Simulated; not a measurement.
# MgS/KF: band offsets and transmission through a thin layer, part 2 of 5

Wanted: offsets, T(E) and decay with thickness for MgS/KF. The lead is MgS rock salt(001) and the layer set into it KF rock salt(001), on a common net of side 3.765 Å (+1.8 % and -1.8 % against typed lattice constants near PBE's). Layer spacings come from each crystal relaxed along the normal on that net, and the joins take the mean spacing. The first steps treat the bulk crystals alone. PBEsol has lattice constants of its own, so the true strain differs.

PBEsol DFT, plane waves, PAW files (the session's first sound run).

So far. Step 3 (The bulk crystal and its band edges, strain -0.0176 …): The searched edges give 6.12 eV, as on the mesh.

### 4. Relaxing along the normal, strain 0.0181, crystal MgS rock salt(001)

System of this step: MgS. It takes space group I4/mmm (No. 139, tetragonal). The conventional cell has a = 3.765 Å, b = 3.765 Å, c = 5.164 Å, α = 90.00°, β = 90.00°, γ = 90.00°. Nearest to S lie 6 Mg at 2.58 to 2.66 Å. Nearest to Mg lie 6 S at 2.58 to 2.66 Å. Farther neighbours and most contacts between anions are not listed.

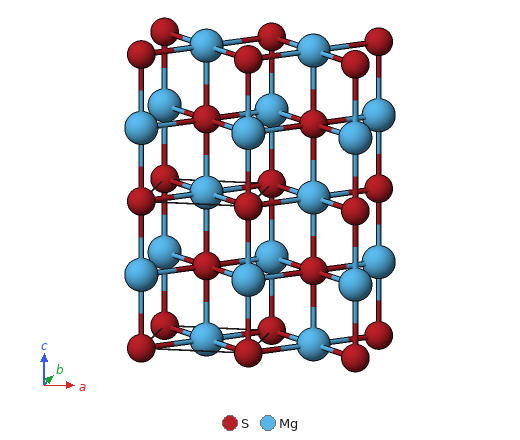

The cell of this step (sulfur red, magnesium blue). 2×1×2 cells are drawn. Some periodic images of atoms are drawn too.

The crystal is held to the common net and relaxed along the normal.

The input, input.yaml:

```yaml
crystal:
  lattice:
    - [3.765, 0.0, 0.0]
    - [0.0, 3.765, 0.0]
    - [0.0, 0.0, 5.1638401564]
  atoms:
    - { symbol: S, position: [0.0, 0.0, 0.0] }
    - { symbol: Mg, position: [0.5, 0.5, 0.0] }
    - { symbol: S, position: [0.5, 0.5, 0.5] }
    - { symbol: Mg, position: [0.0, 0.0, 0.5] }
kpoints:
  mp_grid: { grid: [6, 6, 6] }
scf:
  occupations: { method: fixed }
  max_iter: 120
hamiltonian:
  xc: pbesol
output: {}
relax:
  f_tol: 0.01
  max_steps: 40
  cell: { fix: [a, b, angles] }
```

Run with:

```console
dft run input.yaml --threads 4 --pin off --max-ram 10240MiB --backend cpu --events-out ev --progress --plain --runs-dir out
```

Numbers of over 12 decimals in the logs are rounded to 6 here.

Log:

```text
[...]
Crystal: 4 atoms, lattice volume = 73.199 Å³
Basis set: ecut = 420 eV, 1465 PW (Γ), exchange–correlation on 54×54×72 points (8 copies of the dense FFT grid, shifted against one another)
Bands: 20, of which v1, the nominal top of the filled ones, is band 16 counted from 1 (15 counted from 0)
Symmetry: 32 space group operations
[...]
k-points: 40 of 216
[...]
SCF iter   1: F=—  HF=-5599.787312 eV  |F-HF|=—  |Δ(HF+E_count)|=         —  Δρ=3.76e-3  dr2=1.53e-2  ethr=1.77e-3  ⟨swp⟩=5.0  Hψ=3295  notcnv=0  defer=78
[...]
SCF iter   6: F=-5599.779666 eV  HF=-5599.779666 eV  |F-HF|=3.15e-8  |Δ(HF+E_count)|=   2.10e-6  Δρ=7.94e-6  dr2=7.30e-8  ethr=3.13e-10  ⟨swp⟩=3.3  Hψ=3061  notcnv=0
SCF 1 converged in 6 iterations: F = -5599.779666 eV  dr2 = 7.30e-8
[...]
relax step   1: F+E_penalty+E_count = -5599.77966629 eV  Δ(F+E_penalty+E_count) = +0.000e0 eV  max|allowed force component| = 3.994e-30 eV/Å  Δτ_max = 0.0000 Å  P = -3.432 GPa  Ω = 73.199 Å³  fix = [a, b, alpha, beta, gamma]  reactions: a -4.318, b -4.318 GPa  (6 SCF iters, dr2 threshold 1.00e-7 eV, accepted)
Crystal: 4 atoms, lattice volume = 72.752 Å³
[...]
SCF iter   1: F=—  HF=-5599.782992 eV  |F-HF|=—  |Δ(HF+E_count)|=         —  Δρ=4.07e-4  dr2=1.49e-4  ethr=2.15e-7  ⟨swp⟩=3.1  Hψ=4033  notcnv=0  defer=40
[...]
eigensolver tolerance schedule calibrated: the retry pair's looser diagonalisation under-reported the residual by θ = 0.54 (0.13/decade); ethr = c·dr2/N_el runs at the constant in force after the calibration composes with the one it found (an armed cap, an earlier calibration), c = 5.9e-2
[...]
SCF iter   2: F=—  HF=-5599.783059 eV  |F-HF|=—  |Δ(HF+E_count)|=   6.68e-5  Δρ=2.37e-4  dr2=5.30e-5  ethr=2.15e-7  ⟨swp⟩=2.4  Hψ=1051  notcnv=0  defer=40
[...]
SCF iter   4: F=-5599.783041 eV  HF=-5599.783041 eV  |F-HF|=1.03e-8  |Δ(HF+E_count)|=   3.84e-8  Δρ=9.49e-6  dr2=5.04e-8  ethr=7.43e-10  ⟨swp⟩=4.0  Hψ=2518  notcnv=0
SCF 2 converged in 4 iterations: F = -5599.783041 eV  dr2 = 5.04e-8
relax step   2: F+E_penalty+E_count = -5599.78304140 eV  Δ(F+E_penalty+E_count) = -3.375e-3 eV  max|allowed force component| = 9.910e-30 eV/Å  Δτ_max = 0.0000 Å  P = -2.976 GPa  Ω = 72.752 Å³  energy of the carried Pulay correction = +1.293e-5 eV  fix = [a, b, alpha, beta, gamma]  reactions: a -4.095, b -4.095 GPa  (4 SCF iters, dr2 threshold 4.00e-7 eV, accepted)
Crystal: 4 atoms, lattice volume = 72.393 Å³
Basis set: ecut = 420 eV, 1417 PW (Γ), exchange–correlation on 54×54×72 points (8 copies of the dense FFT grid, shifted against one another)
[...]
SCF iter   4: F=-5599.783832 eV  HF=-5599.783832 eV  |F-HF|=5.68e-9  |Δ(HF+E_count)|=   3.64e-8  Δρ=7.61e-6  dr2=3.22e-8  ethr=8.70e-10  ⟨swp⟩=4.0  Hψ=2516  notcnv=0
SCF 3 converged in 4 iterations: F = -5599.783832 eV  dr2 = 3.22e-8
relax step   3: F+E_penalty+E_count = -5599.78383212 eV  Δ(F+E_penalty+E_count) = -7.907e-4 eV  max|allowed force component| = 7.765e-30 eV/Å  Δτ_max = 0.0000 Å  P = -2.591 GPa  Ω = 72.393 Å³  energy of the carried Pulay correction = +2.337e-5 eV  fix = [a, b, alpha, beta, gamma]  reactions: a -3.911, b -3.911 GPa  (4 SCF iters, dr2 threshold 4.00e-7 eV, accepted)
[...]
relax step   4: F+E_penalty+E_count = -5599.78383493 eV  Δ(F+E_penalty+E_count) = -2.815e-6 eV  max|allowed force component| = 1.136e-29 eV/Å  Δτ_max = 0.0000 Å  P = -2.616 GPa  Ω = 72.416 Å³  energy of the carried Pulay correction = +2.270e-5 eV  fix = [a, b, alpha, beta, gamma]  reactions: a -3.923, b -3.923 GPa  (3 SCF iters, dr2 threshold 6.34e-9 eV, accepted)
[...]
SCF iter   1: F=—  HF=-5599.783708 eV  |F-HF|=—  |Δ(HF+E_count)|=         —  Δρ=6.25e-6  dr2=6.58e-9  ethr=3.91e-7  ⟨swp⟩=3.0  Hψ=5228  notcnv=0  defer=80
eigensolver tolerance schedule: the retry pair's looser diagonalisation over-reported the residual by 18997.00 of it (diagonalisation noise at an unbounded share of the residual, at the tolerance the schedule requests for it); recorded, not acted on — ethr = c·dr2/N_el stays at c = 1.0e-1
[...]
SCF iter   2: F=—  HF=-5599.783813 eV  |F-HF|=—  |Δ(HF+E_count)|=   1.05e-4  Δρ=2.72e-6  dr2=1.56e-9  ethr=2.06e-11  ⟨swp⟩=3.2  Hψ=1763  notcnv=0  defer=77
[...]
SCF iter   4: F=-5599.783813 eV  HF=-5599.783813 eV  |F-HF|=9.09e-13  |Δ(HF+E_count)|=  5.24e-10  Δρ=1.22e-7  dr2=1.11e-11  ethr=1.00e-12  ⟨swp⟩=3.0  Hψ=3392  notcnv=0
SCF 5 converged in 4 iterations: F = -5599.783813 eV  dr2 = 1.11e-11
relax step   5: F+E_penalty+E_count = -5599.78381304 eV  Δ(F+E_penalty+E_count) = +2.189e-5 eV  max|allowed force component| = 9.392e-30 eV/Å  Δτ_max = 0.0000 Å  P = -2.616 GPa  Ω = 72.416 Å³  fix = [a, b, alpha, beta, gamma]  reactions: a -3.923, b -3.923 GPa  stress off target by 1.37e-3 GPa on what of the cell is left free  SCF on the basis re-selected at this cell (its energy is not comparable with the rows above)  (4 SCF iters)
[...]
SCF converged after 4 iterations
Free energy (F): -5599.783813 eV
[...]
Internal energy: -5599.783813 eV  (E = F + TS)
E sigma→0 (E₀):  -5599.783813 eV
Fermi energy:    6.078647 eV
[...]
--- Stress (GPa, compression-positive) ---
       -3.923064      -0.000000       0.000000
       -0.000000      -3.923064       0.000000
        0.000000       0.000000      -0.001372
  P = ⅓ Tr σ = -2.6158 GPa (-26.158 kbar)
--- Relaxed structure (4 steps of the walk, 4 accepted, 1 SCFs on fresh bases) ---
[...]
cell:  # Å, volume = 72.4156 Å³
    - [3.765, 0, 0.0]
    - [0, 3.765, 0.0]
    - [0.0, 0.0, 5.108604]
  atoms:
    - { symbol: S, position: [0, 0, 0.0] }
    - { symbol: Mg, position: [0.5, 0.5, 0.0] }
    - { symbol: S, position: [0.5, 0.5, 0.5] }
    - { symbol: Mg, position: [0, 0, 0.5] }
```

Wall time 2.5 s (4 threads of Arm Neoverse V2, shared host); peak memory 0.38 GiB.

Relaxation path:

| step | energy less that of the first step (eV) | largest force component (eV/Å) | pressure (GPa) | volume (Å³) |
| --- | --- | --- | --- | --- |
| 1 | 0.0000 | 0.0000 | -3.43 | 73.20 |
| 2 | -0.0034 | 0.0000 | -2.98 | 72.75 |
| 3 | -0.0042 | 0.0000 | -2.59 | 72.39 |
| 4 | -0.0042 | 0.0000 | -2.62 | 72.42 |
| 5* | -0.0041 | 0.0000 | -2.62 | 72.42 |

Relaxation steps marked * repeat the geometry before them on a plane-wave basis chosen anew for their cell, so energy and pressure can jump there.

The run keeps the 32 symmetry operations that it works with, so distortions that break them were not tested.

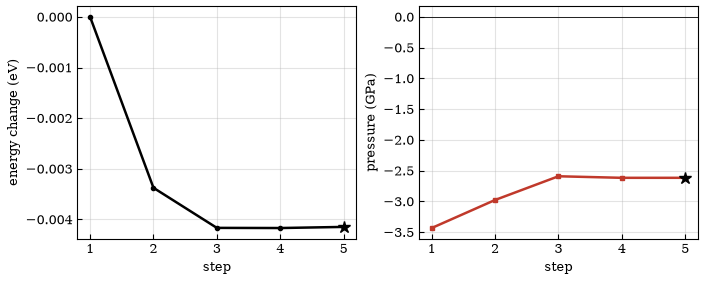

Energy and pressure along the relaxation. Stars mark steps on a basis chosen anew.

| conventional cell, symmetrised | before | after | change |
| --- | --- | --- | --- |
| a (Å) | 3.765 | 3.765 | +0.0 % |
| b (Å) | 3.765 | 3.765 | +0.0 % |
| c (Å) | 5.164 | 5.109 | -1.1 % |
| volume (Å³/atom) | 18.30 | 18.10 | -1.1 % |

Final coordinates:

```xyz
4
Lattice="3.7650 0.0000 0.0000 0.0000 3.7650 0.0000 0.0000 0.0000 5.1086" Properties=species:S:1:pos:R:3 pbc="T T T"
S     0.0000    0.0000    0.0000
Mg    1.8825    1.8825    0.0000
S     1.8825    1.8825    2.5543
Mg    0.0000    0.0000    2.5543
```

Numbers from this step:

```
free energy  : -5599.7838 eV
Fermi energy : 6.079 eV
pressure     : -2.616 GPa
```

The cell shrank by 1.1 % in volume.

### 5. The bulk crystal and its band edges, strain 0.0181, crystal MgS rock salt(001)

The band edges of the next crystal.

input.yaml: that of step 4 with these lines changed.

```diff
@@ -4,3 +4,3 @@
     - [0.0, 3.765, 0.0]
-    - [0.0, 0.0, 5.1638401564]
+    - [0.0, 0.0, 5.1086043994]
   atoms:
@@ -12,2 +12,3 @@
   mp_grid: { grid: [6, 6, 6] }
+  band_path: { path: [VBM, CBM], npoints: 24 }
 scf:
@@ -17,6 +18,7 @@
   xc: pbesol
-output: {}
-relax:
-  f_tol: 0.01
-  max_steps: 40
-  cell: { fix: [a, b, angles] }
+output:
+  eigenvalues: true
+checkpoint:
+  write: MgS.run
+  compress: false
+  write_wavefunctions: false
```

Log:

```text
[...]
Crystal: 4 atoms, lattice volume = 72.416 Å³
Basis set: ecut = 420 eV, 1433 PW (Γ)
Bands: 20, of which v1, the nominal top of the filled ones, is band 16 counted from 1 (15 counted from 0)
Symmetry: 32 space group operations
[...]
k-points: 40 of 216
[...]
SCF iter   1: F=—  HF=-5599.791524 eV  |F-HF|=—  |Δ(HF+E_count)|=         —  Δρ=3.81e-3  dr2=1.54e-2  ethr=1.77e-3  ⟨swp⟩=4.9  Hψ=3337  notcnv=0  defer=78
[...]
SCF iter   6: F=-5599.783785 eV  HF=-5599.783785 eV  |F-HF|=1.22e-8  |Δ(HF+E_count)|=   1.64e-6  Δρ=6.53e-6  dr2=4.62e-8  ethr=3.13e-10  ⟨swp⟩=3.6  Hψ=2984  notcnv=0
SCF 1 converged in 6 iterations: F = -5599.783785 eV  dr2 = 4.62e-8
[...]
SCF converged after 6 iterations
Free energy (F): -5599.783785 eV
[...]
Internal energy: -5599.783785 eV  (E = F + TS)
E sigma→0 (E₀):  -5599.783785 eV
Fermi energy:    6.078738 eV
[...]
--- Band table (eV; the first three rows and the last of 40) ---
  k-point 0: bands = [... 12 lower, 4.2572, 5.8842, 6.0787, 6.0787, 8.5500, 9.4002, 10.2347, 13.7186]
  k-point 1: bands = [... 12 lower, 4.3492, 5.3591, 5.9091, 5.9091, 8.8774, 10.0132, 10.3830, 13.5508]
  k-point 2: bands = [... 12 lower, 4.6154, 4.6154, 5.4975, 5.4975, 9.7806, 10.8241, 11.0817, 12.5008]
  k-point 39: bands = [... 12 lower, 2.9217, 2.9217, 3.5124, 3.5124, 11.3574, 11.3574, 13.9702, 13.9702]
```

The job ended after 2 s (4 threads; peak memory 0.35 GiB; 6.9 s of CPU time).

Numbers from this step:

- gap on the k-mesh: 2.471 eV
- gap on path: 2.471 eV, by band count; negative where bands overlap

Levels at VBM (eV): -4.14, -1.82, -1.82, -0.19, 0.00, 0.00, 2.47, 3.32, 4.16, 7.64.

The searched edges give 2.47 eV, as on the mesh.

### 6. Transmission through the layer, stack MgS 7 / KF 1, barrier thickness 2.6 Å

This step: PBEsol DFT, plane waves, PAW files; ballistic transmission by layer matching, the first crystal as both leads.

System of this step: MgS (7) / KF (1). The cell holds 16 atoms: 7 S, 7 Mg, 1 F and 1 K. Cell: a = 3.765 Å, b = 3.765 Å, c = 20.530 Å, α = 90.0°, β = 90.0°, γ = 90.0°. Regions: 0: MgS, 14 atoms (7 S and 7 Mg); 1: KF, 2 atoms (1 F and 1 K). The structure's axis is c.

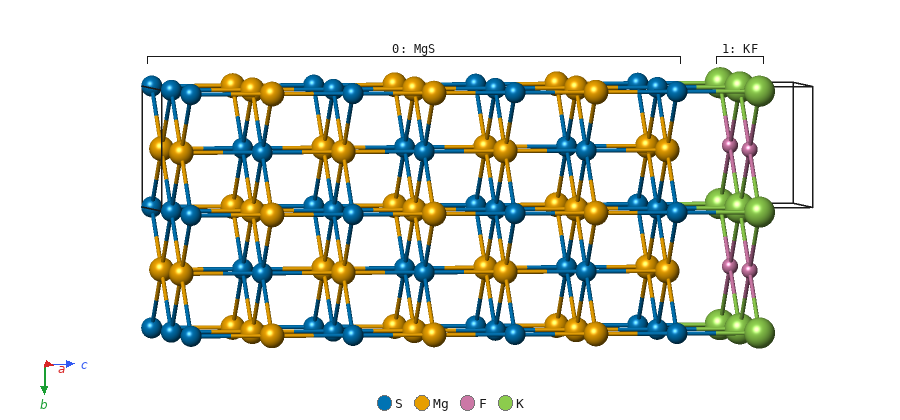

The cell of this step (sulfur blue, magnesium orange, fluorine pink, potassium green). 2×2×1 cells are drawn. Some periodic images of atoms are drawn too.

The layer is set into the first crystal, whose middle serves as both leads. T(E) is solved over a window about the lead's gap, at the wavevectors (0, 0).

The input, input.yaml:

```yaml
crystal:
  lattice:
    - [3.765, 0.0, 0.0]
    - [0.0, 3.765, 0.0]
    - [0.0, 0.0, 20.5297662356]
  atoms:
    - { symbol: S, position: [0.0, 0.0, 0.0] }
    - { symbol: Mg, position: [0.5, 0.5, 0.0] }
    - { symbol: S, position: [0.5, 0.5, 0.1244194488] }
    - { symbol: Mg, position: [0.0, 0.0, 0.1244194488] }
    - { symbol: S, position: [0.0, 0.0, 0.2488388977] }
    - { symbol: Mg, position: [0.5, 0.5, 0.2488388977] }
    - { symbol: S, position: [0.5, 0.5, 0.3732583465] }
    - { symbol: Mg, position: [0.0, 0.0, 0.3732583465] }
    - { symbol: S, position: [0.0, 0.0, 0.4976777953] }
    - { symbol: Mg, position: [0.5, 0.5, 0.4976777953] }
    - { symbol: S, position: [0.5, 0.5, 0.6220972442] }
    - { symbol: Mg, position: [0.0, 0.0, 0.6220972442] }
    - { symbol: S, position: [0.0, 0.0, 0.746516693] }
    - { symbol: Mg, position: [0.5, 0.5, 0.746516693] }
    - { symbol: F, position: [0.5, 0.5, 0.8732583465] }
    - { symbol: K, position: [0.0, 0.0, 0.8732583465] }
kpoints:
  mp_grid: { grid: [6, 6, 1] }
scf:
  occupations: { method: fixed }
  max_iter: 120
hamiltonian:
  xc: pbesol
output:
  eigenvalues: true
  transmission:
    leads: [[6, 8]]
    kpoints: [[0.0, 0.0]]
    e_range: [-1.5, 4.5]
    de: 0.07
  write_potential: true
  write_density: true
  volumetric_format: npy
```

Log:

```text
[...]
Crystal: 16 atoms, lattice volume = 291.014 Å³
Basis set: ecut = 420 eV, 5661 PW (Γ)
Bands: 80, of which v1, the nominal top of the filled ones, is band 64 counted from 1 (63 counted from 0)
Symmetry: 16 space group operations
[...]
k-points: 10 of 36
[...]
SCF iter   1: F=—  HF=-21917.214974 eV  |F-HF|=—  |Δ(HF+E_count)|=         —  Δρ=5.60e-3  dr2=1.04e-1  ethr=1.77e-3  ⟨swp⟩=4.8  Hψ=2872  notcnv=0  defer=113
[...]
SCF iter   7: F=-21917.183464 eV  HF=-21917.183464 eV  |F-HF|=3.59e-9  |Δ(HF+E_count)|=   2.92e-7  Δρ=2.54e-6  dr2=4.06e-8  ethr=7.81e-11  ⟨swp⟩=15.6  Hψ=4092  notcnv=0
SCF 1 converged in 7 iterations: F = -21917.183464 eV  dr2 = 4.06e-8
[...]
transmission: 4 of 32 steps passed
transmission: 12 of 32 steps passed
[...]
transmission: 32 of 32 steps passed
SCF converged after 7 iterations
Free energy (F): -21917.183464 eV
[...]
Internal energy: -21917.183464 eV  (E = F + TS)
E sigma→0 (E₀):  -21917.183464 eV
Fermi energy:    5.776741 eV
[...]
--- Band table (eV; the first three rows and the last of 10) ---
  k-point 0: bands = [... 60 lower, 5.4885, 5.5332, 5.7767, 5.7767, 8.2886, 8.7017, 8.9361, 9.6842, ... 12 higher]
  k-point 1: bands = [... 60 lower, 5.4542, 5.4888, 5.4964, 5.7353, 8.9674, 9.3453, 9.4931, 10.2051, ... 12 higher]
  k-point 2: bands = [... 60 lower, 5.2504, 5.4146, 5.4256, 5.5460, 9.7911, 10.1697, 10.1751, 10.4835, ... 12 higher]
  k-point 9: bands = [... 60 lower, 4.1186, 4.2397, 4.2397, 4.7672, 8.1862, 8.7929, 8.8889, 9.3387, ... 12 higher]
--- Transmission ---
  basis      : 121 plane waves across, 32 finite elements along
  points     : 1, as listed
  energies   : 86 from -1.500000 to 4.450000 eV about the Fermi level, 0.070000 eV apart; the leads are filled to 1.204743 eV, and channels, transmission and decay are at 1.230000 eV
  crystal 0  : S1Mg1, at the sites [6, 8], period 2.5543 Å, over 17.88 Å; its Hamiltonian steps by up to 4.4 meV
    offset         : up to 0.0000 Å between an atom of the period and one for which it stands
    channels       : 0.000000e0 a spin
    conductance    : none, the energies end too early or step too widely for 300 K: set another output.transmission.e_range or a lower de, or, where they end at an eighth of basis.ecutwfc, a higher one
    slowest decay  : 0.2253 /Å at (0.0000, 0.0000)
  junction   : crystal 0 to crystal 0, 8.24 to 26.22 Å
    transmission   : 0.000000e0 a spin
[...]
```

The job ended after 7.5 s (4 threads; peak memory 0.84 GiB; 28 s of CPU time).

A gap read on the k-mesh alone can miss the band edges.

This step gave:

| Item | Value |
| --- | --- |
| free energy | -21917.1835 eV |
| Fermi energy | 5.777 eV |
| gap on the k-mesh | 2.409 eV |
| potential step in the lower lead | 4.4 meV |
| slowest decay in the lead, at its filling level | 0.2253 Å⁻¹ |

One spin. Table of transmission, mean over the listed wavevectors by energy, zero at the highest filled level on the SCF mesh:

| energy (eV) | transmission, mean over the listed wavevectors |
| --- | --- |
| -1.5000 | 0.802 |
| -1.2200 | 0.818 |
| -1.0100 | 0.792 |
| -0.7300 | 0.717 |
| -0.5200 | 0.606 |
| -0.2400 | 0.300 |
| -0.0300 | 0.0128 |
| 0.2500 | 0 |
| 0.5300 | 0 |
| 0.7400 | 0 |
| 1.0200 | 0 |
| 1.2300 | 0 |
| 1.5100 | 0 |
| 1.7200 | 0 |
| 2.0000 | 0 |
| 2.2800 | 0 |
| 2.4900 | 0 |
| 2.7700 | 0.473 |
| 2.9800 | 0.564 |
| 3.2600 | 0.982 |
| 3.4700 | 0.533 |
| 3.7500 | 0.444 |
| 4.0300 | 0.394 |
| 4.2400 | 0.364 |

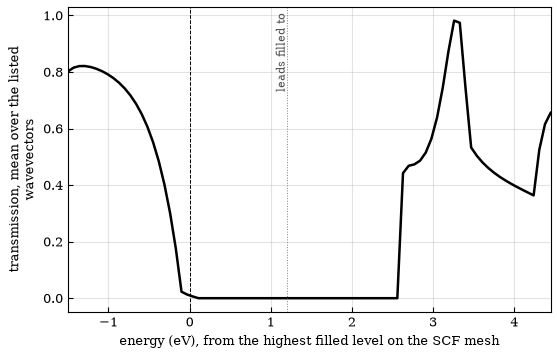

Transmission, mean over the listed wavevectors, plotted against energy.

Lower lead, k parallel (0, 0); values up to 1.5 1/Å, a degenerate pair printed once or twice; energies at which all values exceed this have no row. The Im kz of the slowest decaying states by energy, zero at the highest filled level on the SCF mesh:

| energy (eV) | decay 1 (Å⁻¹) | decay 2 (Å⁻¹) | decay 3 (Å⁻¹) | decay 4 (Å⁻¹) |
| --- | --- | --- | --- | --- |
| -1.01 | 0.612 | 1.20 | - | - |
| -0.03 | 0.0667 | 0.534 | 1.08 | - |
| 1.02 | 0.218 | 0.402 | 0.423 | 0.945 |
| 2.00 | 0.224 | 0.263 | 0.501 | 0.791 |
| 2.98 | 0.149 | 0.536 | 0.596 | 1.43 |
| 4.03 | 0.250 | 0.532 | 1.32 | 1.43 |

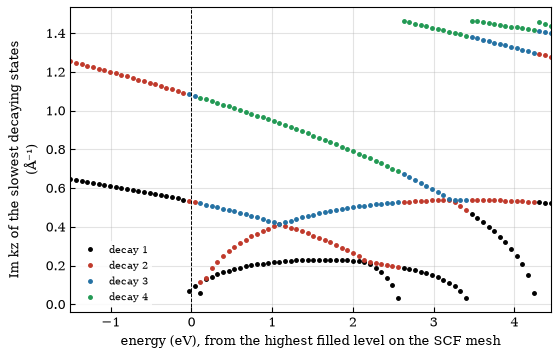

Im kz of the slowest decaying states, plotted against energy.

Lower lead, k parallel (0, 0). Table of Re kz of states that move upwards by energy, zero at the highest filled level on the SCF mesh:

| energy (eV) | channel 1 (Å⁻¹) | channel 2 (Å⁻¹) | channel 3 (Å⁻¹) |
| --- | --- | --- | --- |
| -1.5000 | -0.907 | -0.907 | -0.386 |
| -1.2200 | -0.739 | -0.739 | -0.330 |
| -1.0100 | -0.637 | -0.637 | -0.288 |
| -0.7300 | -0.515 | -0.515 | -0.229 |
| -0.5200 | -0.425 | -0.425 | -0.181 |
| -0.2400 | -0.297 | -0.297 | -0.0997 |
| -0.0300 | -0.175 | -0.175 | - |
| 0.2500 | - | - | - |
| 0.5300 | - | - | - |
| 0.7400 | - | - | - |
| 1.0200 | - | - | - |
| 1.2300 | - | - | - |
| 1.5100 | - | - | - |
| 1.7200 | - | - | - |
| 2.0000 | - | - | - |
| 2.2800 | - | - | - |
| 2.4900 | - | - | - |
| 2.7700 | -1.07 | - | - |
| 2.9800 | -0.999 | - | - |
| 3.2600 | -0.928 | - | - |
| 3.4700 | -0.883 | 0.0554 | - |
| 3.7500 | -0.829 | 0.145 | - |
| 4.0300 | -0.779 | 0.205 | - |
| 4.2400 | -0.742 | 0.244 | - |

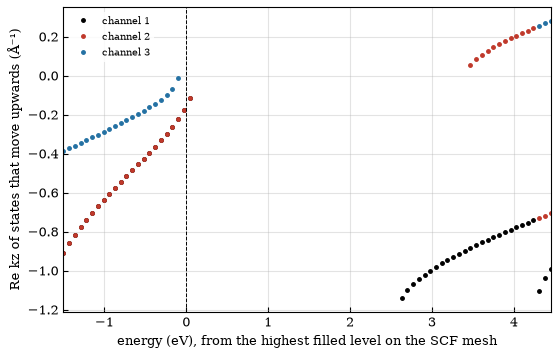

Re kz of states that move upwards, plotted against energy.

At the listed wavevectors the lead's channels close after +0.04 eV and open again at +2.63 eV (grid energies). At +2.83 eV, 0.2 eV over the upper of these grid energies, the mean transmission is 0.48, and at -0.16 eV it is 0.15. In the worse lead the potential repeats within 4.4 meV, which the program lets pass.

(Part 2 of 5 ends here.)

[Logs are printed without paths, hosts, clocks, repeated set-up lines and the standing remarks that a program may print on its own settings, such as how far it seeks lower states.]

[Hosts, paths, dates, database ids (printed as entryN), source tags and the programs' standing remarks are cut or masked in the printed files.]
